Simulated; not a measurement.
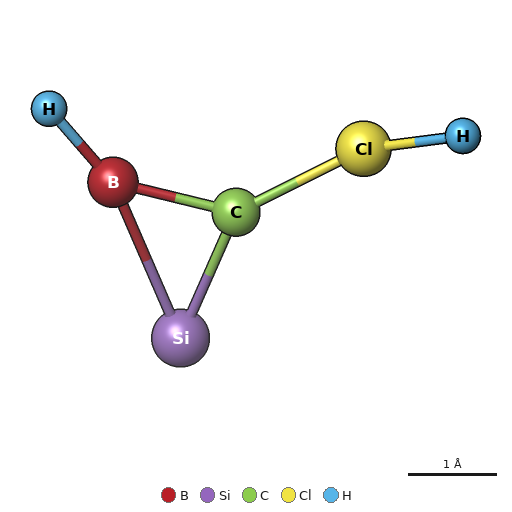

The structure as it stands in the input.

Input file:

```yaml
crystal:
  periodic: [false, false, false]
  atoms:
    - {symbol: B, position_ang: [-0.017497, 0.687031, -0.020225]}
    - {symbol: Si, position_ang: [-1.153119, -0.966801, 0.743834]}
    - {symbol: C, position_ang: [0.334126, -0.710074, -0.170900]}
    - {symbol: Cl, position_ang: [1.600486, -1.556664, -0.901682]}
    - {symbol: H, position_ang: [2.687044, -2.321024, -0.965281]}
    - {symbol: H, position_ang: [0.352396, 1.781872, -0.294462]}
basis:
  gaussian: {orbitals: def2-SVP}
hamiltonian: {xc: pbe, dispersion: d4}
relax: {f_tol: 0.03, max_steps: 250}
```

Command:

```sh
dft run in.yaml --threads 2 --pin off --events-out ev --progress --plain --max-ram 4352MiB
```

Result (its end):

```
819 factors; their error is unknown
mean field -22123.52891346 eV, -813.0246917030 hartree, gradient 1.2e-5 eV, S^2 0.000000; 1 other end points of the search recorded, 0 dependent functions left out
the calculation of the forces begins
reference -22123.52894688 eV, -813.0246929313 hartree; 22, 22 occupied and 52, 52 virtual orbitals, 819 factors
Total energy: -22123.67917252 eV, -813.0302136216 hartree
Atom 0 at    -0.061509     0.894098     0.107112 Å, force     0.000258     0.001659    -0.000491 eV/Å
Atom 1 at    -0.460686    -1.523187     0.509047 Å, force     0.000981     0.011435    -0.001447 eV/Å
Atom 2 at    -1.002555     0.089271     0.730878 Å, force     0.005457    -0.006142    -0.002784 eV/Å
Atom 3 at     2.530046    -1.495769    -1.107746 Å, force    -0.007792    -0.013291    -0.002928 eV/Å
Atom 4 at     2.066184    -2.666412    -1.423692 Å, force     0.005318     0.013547     0.004263 eV/Å
Atom 5 at     0.731956     1.616339    -0.424315 Å, force    -0.004222    -0.007209     0.003387 eV/Å
Dipole moment:     0.297011    -0.371993    -0.278019 e Å
```

The run behind this (6 atoms in its input) took 1.9 min (wall time) on 2 threads of Intel Xeon Platinum 8175M. The host was shared with other jobs. The program was a development build.
